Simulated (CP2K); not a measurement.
# C2H8AlNS (SMILES NCS[CH2][AlH2]): a chain of runs, part 2 of 2

CP2K 2026.2. Earlier steps stand in the parts before.

**5. A structure relaxation at GFN2-xTB (held atoms (2, 1), held value 2.4887 angstrom, restraint k 0.5 a.u.) (run 4)**

molecule.xyz

```xyz
13

N     -1.300599     2.813443     1.810670
C     -0.915600     0.860100     0.317400
S     -0.178500    -0.451200     1.311500
C      0.154900    -1.621600    -0.051500
Al     1.786900    -1.260100    -1.034200
H     -0.432099     3.284543     2.088070
H     -1.796099     3.579543     1.209570
H     -1.829000     0.504400    -0.112700
H     -0.229600     1.169200    -0.471900
H      0.156500    -2.654600     0.396500
H     -0.787700    -1.602300    -0.729800
H      1.774000    -0.901500    -2.558600
H      3.122200    -1.243300    -0.240300
```

calc.inp

```
&FORCE_EVAL
  METHOD QUICKSTEP
  &DFT
    CHARGE 0
    MULTIPLICITY 1
    ! Quickstep
    &QS
      METHOD XTB
      EPS_DEFAULT 1.0E-10
      &XTB
        GFN_TYPE TBLITE
        &TBLITE
          METHOD GFN2
        &END
        CHECK_ATOMIC_CHARGES F
      &END
    &END
    ! isolated system
    &POISSON
      PERIODIC NONE
      POISSON_SOLVER ANALYTIC
    &END
    &SCF
      SCF_GUESS ATOMIC
      EPS_SCF 1.0E-06
      MAX_SCF 150
      ADDED_MOS 2
      &DIAGONALIZATION
        ALGORITHM STANDARD
      &END
      &MIXING
        METHOD DIRECT_P_MIXING
        ALPHA 0.4
      &END
    &END
    ! extra output
    &PRINT
      &MOMENTS
        PERIODIC F
        REFERENCE COM
        MAX_MOMENT 1
      &END
      &MULLIKEN OFF
      &END
      &HIRSHFELD OFF
      &END
    &END
  &END
  ! structure
  &SUBSYS
    ! vacuum box
    &CELL
      ABC [angstrom] 17 18.2 16.6
      PERIODIC NONE
    &END
    &TOPOLOGY
      COORD_FILE_NAME molecule.xyz
      COORD_FILE_FORMAT XYZ
      &CENTER_COORDINATES
      &END
    &END
    &COLVAR
      &DISTANCE
        ATOMS 2 1
      &END
    &END
  &END
&END

! ionic moves
&MOTION
  &GEO_OPT
    OPTIMIZER LBFGS
    MAX_ITER 100
    MAX_FORCE 0.001
    RMS_FORCE 6.7E-04
  &END
  &CONSTRAINT
    &COLLECTIVE
      COLVAR 1
      INTERMOLECULAR T
      TARGET [angstrom] 2.4887
      &RESTRAINT
        K 0.5
      &END
    &END
  &END
  ! extra output
  &PRINT
    &TRAJECTORY
      &EACH
        GEO_OPT 1
      &END
    &END
    &FORCES ON
      &EACH
        GEO_OPT 1
      &END
    &END
    &RESTART OFF
    &END
    &RESTART_HISTORY OFF
    &END
  &END
&END

&GLOBAL
  PROJECT calc
  RUN_TYPE GEO_OPT
  PRINT_LEVEL LOW
&END
```

Run with:

```console
$ OMP_NUM_THREADS=1 cp2k.psmp calc.inp > calc.out
```

Log:

```text
CP2K| version string:                                       CP2K version 2026.2
 CP2K| Input file name                                                  calc.inp

[... 239 lines left out ...]
  Electrostatic energy:                                         0.05523897546110
[... 632 lines left out ...]
 TB_DIPOLE| Dipole type                                             non-periodic
[... 616 lines left out ...]
 OPT| RMS gradient is converged                                               NO
[... 634 lines left out ...]
 OPT| Maximum gradient is converged                                           NO
[... 624 lines left out ...]
 write_final_structure: Done!
[... 27 lines left out ...]
 -------------------------------------------------------------------------------
```

Run time: 5.1 s. Hardware: 1 thread of Intel Xeon 6975P-C (Granite Rapids), shared host; peak memory 0.19 GiB.

The run stopped without converging.

**6. A structure relaxation at GFN2-xTB (held atoms (2, 1), held value 2.8442 angstrom, restraint k 0.5 a.u.) (run 5)**

Edit molecule.xyz of step 5 so:

```diff
@@ -2,3 +2,3 @@
 
-N     -1.300599     2.813443     1.810670
+N     -1.355594     3.092470     2.023977
 C     -0.915600     0.860100     0.317400
@@ -7,4 +7,4 @@
 Al     1.786900    -1.260100    -1.034200
-H     -0.432099     3.284543     2.088070
-H     -1.796099     3.579543     1.209570
+H     -0.487094     3.563570     2.301377
+H     -1.851094     3.858570     1.422877
 H     -1.829000     0.504400    -0.112700
```

job.inp

```
&GLOBAL
  PROJECT_NAME job
  RUN_TYPE GEO_OPT
  PRINT_LEVEL LOW
&END GLOBAL
&MOTION
  &GEO_OPT
    OPTIMIZER LBFGS
    MAX_ITER 100
    MAX_FORCE 0.001
    RMS_FORCE 6.7E-04
  &END GEO_OPT
  &CONSTRAINT
    &COLLECTIVE
      COLVAR 1
      INTERMOLECULAR T
      TARGET [angstrom] 2.8442
      &RESTRAINT
        K 0.5
      &END RESTRAINT
    &END COLLECTIVE
  &END CONSTRAINT
  &PRINT
    &TRAJECTORY
      &EACH
        GEO_OPT 1
      &END EACH
    &END TRAJECTORY
    &FORCES ON
      &EACH
        GEO_OPT 1
      &END EACH
    &END FORCES
    &RESTART OFF
    &END RESTART
    &RESTART_HISTORY OFF
    &END RESTART_HISTORY
  &END PRINT
&END MOTION
&FORCE_EVAL
  METHOD Quickstep
  &DFT
    &QS
      METHOD XTB
      EPS_DEFAULT 1.0E-10
      &XTB
        GFN_TYPE TBLITE
        &TBLITE
          METHOD GFN2
        &END TBLITE
        CHECK_ATOMIC_CHARGES F
      &END XTB
    &END QS
    &POISSON
      PERIODIC NONE
      POISSON_SOLVER ANALYTIC
    &END POISSON
    &SCF
      SCF_GUESS ATOMIC
      EPS_SCF 1.0E-06
      MAX_SCF 150
      ADDED_MOS 2
      &DIAGONALIZATION
        ALGORITHM STANDARD
      &END DIAGONALIZATION
      &MIXING
        METHOD DIRECT_P_MIXING
        ALPHA 0.4
      &END MIXING
    &END SCF
    &PRINT
      &MOMENTS
        PERIODIC F
        REFERENCE COM
        MAX_MOMENT 1
      &END MOMENTS
      &MULLIKEN OFF
      &END MULLIKEN
      &HIRSHFELD OFF
      &END HIRSHFELD
    &END PRINT
  &END DFT
  &SUBSYS
    &CELL
      ABC 17 18.5 16.9
      PERIODIC NONE
    &END CELL
    &TOPOLOGY
      COORD_FILE_NAME molecule.xyz
      COORD_FILE_FORMAT XYZ
      &CENTER_COORDINATES
      &END CENTER_COORDINATES
    &END TOPOLOGY
    &COLVAR
      &DISTANCE
        ATOMS 2 1
      &END DISTANCE
    &END COLVAR
  &END SUBSYS
&END FORCE_EVAL
```

Run with:

```console
$ OMP_NUM_THREADS=1 cp2k.psmp job.inp > job.out
```

Log:

```text
CP2K| version string:                                       CP2K version 2026.2
 CP2K| Input file name                                                   job.inp

[... 230 lines left out ...]
  Repulsive potential energy:                                   0.65268093971503
[... 656 lines left out ...]
  Non-self consistent dispersion energy:                        0.00000457235674
[... 642 lines left out ...]
 OPT| Total energy [hartree]                                      -15.4482792679
[... 618 lines left out ...]
  Total energy (extrapolated to T->0):                        -15.44869433022150
[... 596 lines left out ...]
 write_final_structure: Done!
[... 27 lines left out ...]
 -------------------------------------------------------------------------------
```

It took 5.1 s on 1 thread of Intel Xeon 6975P-C (Granite Rapids), shared host; peak memory 0.19 GiB.

The run stopped without converging.

**7. A geometry optimisation at GFN2-xTB (held atoms (2, 1), held value 3.5553 angstrom, restraint k 0.5 a.u.) (run 6)**

Edit molecule.xyz of step 6 so:

```diff
@@ -2,3 +2,3 @@
 
-N     -1.355594     3.092470     2.023977
+N     -1.465600     3.650601     2.450651
 C     -0.915600     0.860100     0.317400
@@ -7,4 +7,4 @@
 Al     1.786900    -1.260100    -1.034200
-H     -0.487094     3.563570     2.301377
-H     -1.851094     3.858570     1.422877
+H     -0.597100     4.121701     2.728051
+H     -1.961100     4.416701     1.849551
 H     -1.829000     0.504400    -0.112700
```

mol.inp

```
&GLOBAL
   PROJECT_NAME mol
   RUN_TYPE GEO_OPT
   PRINT_LEVEL LOW
&END GLOBAL

&MOTION
   &GEO_OPT
      OPTIMIZER LBFGS
      MAX_ITER 100
      MAX_FORCE 0.001
      RMS_FORCE 6.7E-04
   &END GEO_OPT
   &CONSTRAINT
      &COLLECTIVE
         COLVAR 1
         INTERMOLECULAR T
         TARGET [angstrom] 3.5553
         &RESTRAINT
            K 0.5
         &END RESTRAINT
      &END COLLECTIVE
   &END CONSTRAINT
   &PRINT
      &TRAJECTORY
         &EACH
            GEO_OPT 1
         &END EACH
      &END TRAJECTORY
      &FORCES ON
         &EACH
            GEO_OPT 1
         &END EACH
      &END FORCES
      &RESTART OFF
      &END RESTART
      &RESTART_HISTORY OFF
      &END RESTART_HISTORY
   &END PRINT
&END MOTION

&FORCE_EVAL
   METHOD QUICKSTEP
   &DFT
      &QS
         METHOD XTB
         EPS_DEFAULT 1.0E-10
         &XTB
            GFN_TYPE TBLITE
            &TBLITE
               METHOD GFN2
            &END TBLITE
            CHECK_ATOMIC_CHARGES F
         &END XTB
      &END QS
      &POISSON
         PERIODIC NONE
         POISSON_SOLVER ANALYTIC
      &END POISSON
      &SCF
         SCF_GUESS ATOMIC
         EPS_SCF 1.0E-06
         MAX_SCF 150
         ADDED_MOS 2
         &DIAGONALIZATION
            ALGORITHM STANDARD
         &END DIAGONALIZATION
         &MIXING
            METHOD DIRECT_P_MIXING
            ALPHA 0.4
         &END MIXING
      &END SCF
      &PRINT
         &MOMENTS
            PERIODIC F
            REFERENCE COM
            MAX_MOMENT 1
         &END MOMENTS
         &MULLIKEN OFF
         &END MULLIKEN
         &HIRSHFELD OFF
         &END HIRSHFELD
      &END PRINT
   &END DFT
   &SUBSYS
      &CELL
         ABC 17.1 19.1 17.3
         PERIODIC NONE
      &END CELL
      &TOPOLOGY
         COORD_FILE_NAME molecule.xyz
         COORD_FILE_FORMAT XYZ
         &CENTER_COORDINATES
         &END CENTER_COORDINATES
      &END TOPOLOGY
      &COLVAR
         &DISTANCE
            ATOMS 2 1
         &END DISTANCE
      &END COLVAR
   &END SUBSYS
&END FORCE_EVAL
```

Run with:

```console
$ OMP_NUM_THREADS=1 cp2k.psmp -i mol.inp > mol.out 2>&1
```

Log:

```text
CP2K| version string:                                       CP2K version 2026.2
[...]
 GLOBAL| Method name                                                        CP2K
[...]
 GLOBAL| Run type                                                        GEO_OPT
[...]
                             - Atoms:                                         13
[...]
                             - Spherical basis functions:                     38
[...]
 Number of electrons:                                                         30
[...]
  *** SCF run converged in    67 steps ***
[...]
 ENERGY| Total FORCE_EVAL ( QS ) energy [hartree]            -15.333471958852160
[...]
 OPT| Step number                                                              1
[...]
 OPT| Total energy [hartree]                                      -15.3403945701
[...]
 OPT| Step number                                                             75
[...]
 OPT| Total energy [hartree]                                      -15.4078756921
[...]
 OPT| Step number                                                             76
[...]
 OPT| Total energy [hartree]                                      -15.4078854551
[...]
 ***                    GEOMETRY OPTIMIZATION COMPLETED                      ***
[...]
  *** SCF run converged in     5 steps ***
[...]
  Fermi energy:                                                -0.37316482779764
[...]
 TB_DIPOLE| Moment [Debye]         -0.53415989      -2.65066907      -0.42543845
 TB_DIPOLE| Derivative [a.u.]       0.00000000       0.00000000       0.00000000
 ENERGY| Total FORCE_EVAL ( QS ) energy [hartree]            -15.407885455147012
[...]
```

It took 5.7 s on 1 thread of Intel Xeon 6975P-C (Granite Rapids), shared host; peak memory 0.19 GiB.

Steps, from the record of the run:

| step | energy from the first frame kept (eV) |
| --- | --- |
| 1 | 0.0000 |
| 5 | -0.3773 |
| 9 | -0.7720 |
| 13 | -1.0317 |
| 17 | -1.1938 |
| 21 | -1.2787 |
| 25 | -1.2939 |
| 29 | -1.3158 |
| 33 | -1.3390 |
| 37 | -1.3784 |
| 41 | -1.5187 |
| 45 | -1.7064 |
| 49 | -1.7651 |
| 53 | -1.7815 |
| 57 | -1.8003 |
| 61 | -1.8189 |
| 65 | -1.8288 |
| 69 | -1.8336 |
| 73 | -1.8354 |
| 77 | -1.8365 |

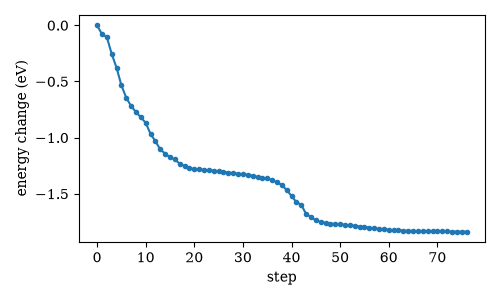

Energy along the run.

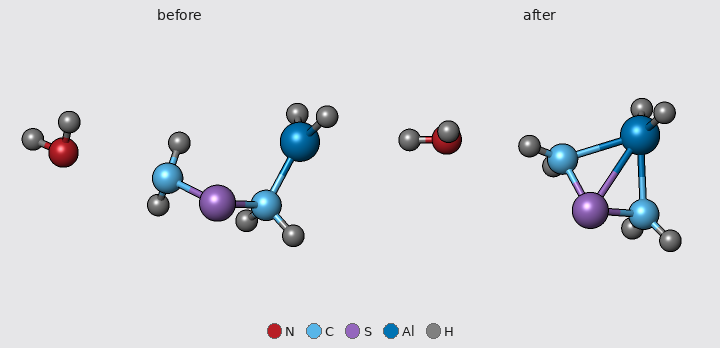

Before and after, at one scale.

After the run. Bond lengths: C2–S3 1.736 Å, S3–C4 1.781 Å, C2–Al5 2.173 Å, C4–Al5 2.107 Å, N1–H6 1.017 Å, N1–H7 1.017 Å, C2–H8 1.089 Å, C2–H9 1.095 Å, C4–H10 1.089 Å, C4–H11 1.097 Å, Al5–H12 1.537 Å, Al5–H13 1.541 Å. Some angles: C2–S3–C4 96.6°, S3–C2–Al5 83.1°, S3–C4–Al5 84.0°, C2–Al5–C4 75.7°, S3–C2–H8 111.5°, S3–C2–H9 113.1°, Al5–C2–H8 137.1°, Al5–C2–H9 98.4°, S3–C4–H10 108.6°, S3–C4–H11 110.2°.

**8. Outcome**

What follows sums up all 2 parts.

```
                                                  quantity                      value
                  run 1, GFN2-xTB: total energy at the end               -15.56040 Eh
run 1, GFN2-xTB: dipole moment (from atomic charges alone)                     1.07 D
                  run 6, GFN2-xTB: total energy at the end               -15.40789 Eh
run 6, GFN2-xTB: dipole moment (from atomic charges alone)                     2.74 D
                                           run 2, GFN2-xTB  no result (not converged)
                                           run 3, GFN2-xTB  no result (not converged)
                                           run 4, GFN2-xTB  no result (not converged)
                                           run 5, GFN2-xTB  no result (not converged)
```

**Reading.** The dipole (run 1, GFN2-xTB) comes from point charges on the atoms alone, without atomic dipoles, so it is partial. The dipole (run 6, GFN2-xTB) comes from point charges on the atoms alone, without atomic dipoles, so it is partial. 4 of the 6 runs did not end normally.
